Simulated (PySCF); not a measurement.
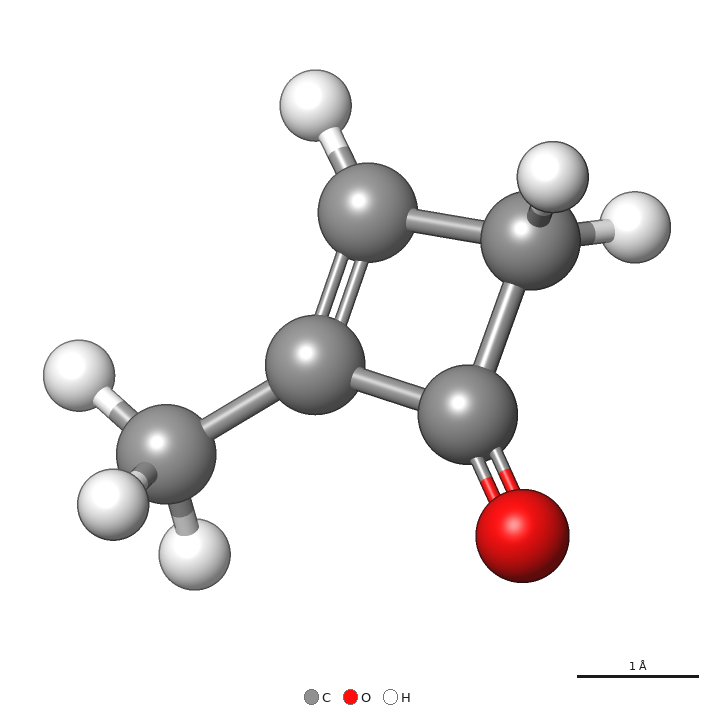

Double and triple bonds are drawn as two and three sticks.

The computed structure is the end point of a GFN2-xTB optimisation. No frequency run is at hand to confirm it as a minimum.

Count the atoms of each element.

C5H6O, 12 atoms: 5 carbon, 6 hydrogen and 1 oxygen.

Does it have rings?

Independent rings (smallest set): 1 of 4 members.

The PBE0/pcSseg-1 NMR shielding run behind this (12 atoms in its input) took 14 s on one thread (processor not recorded).
